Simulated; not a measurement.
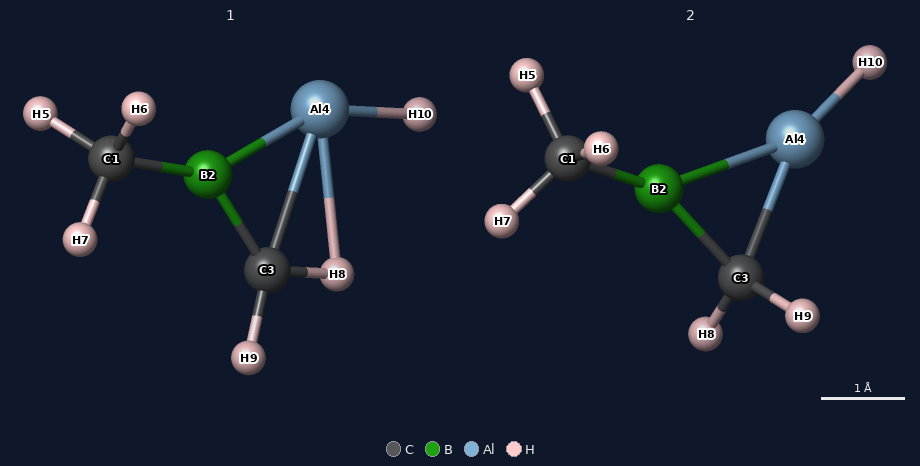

Two geometries of C2H6AlB (coarse preliminary run), drawn at one scale. One is the start of a relaxation, the other its converged end. A ball-and-stick model, seen from a free direction.

Theory: RKS PBE-D4/def2-SVP. (force threshold 0.03 eV/Å; at most 200 steps)

**Which geometry has the lower energy?**

Structure 1 is the relaxed one. The start comes from a force field. The largest moves after the best rigid fit, 1.32 Å, are those of H8 and H9. Largest moves by element: H 1.32 Å, Al 0.44 Å, B 0.20 Å, C 0.20 Å. Among the contacts that change: Al4–H8 2.583 → 2.000 Å, B2–Al4 2.220 → 1.993 Å, C3–Al4 1.945 → 2.144 Å, B2–C3 1.586 → 1.480 Å. Among the angles between lasting bonds that change: Al4–C3–H9 112.8° → 172.9°, Al4–C3–H8 114.1° → 67.2°, C3–Al4–H10 157.9° → 112.8°. Among other motions, torsion angles change about C1–B2 by about 35°. After 16 geometry steps the energy has fallen by 1.536 eV. Largest force component: 2.8 eV/Å at the start, 0.013 eV/Å at the end. Cost: 27 s on 2 threads of Arm Neoverse V1 (shared host).
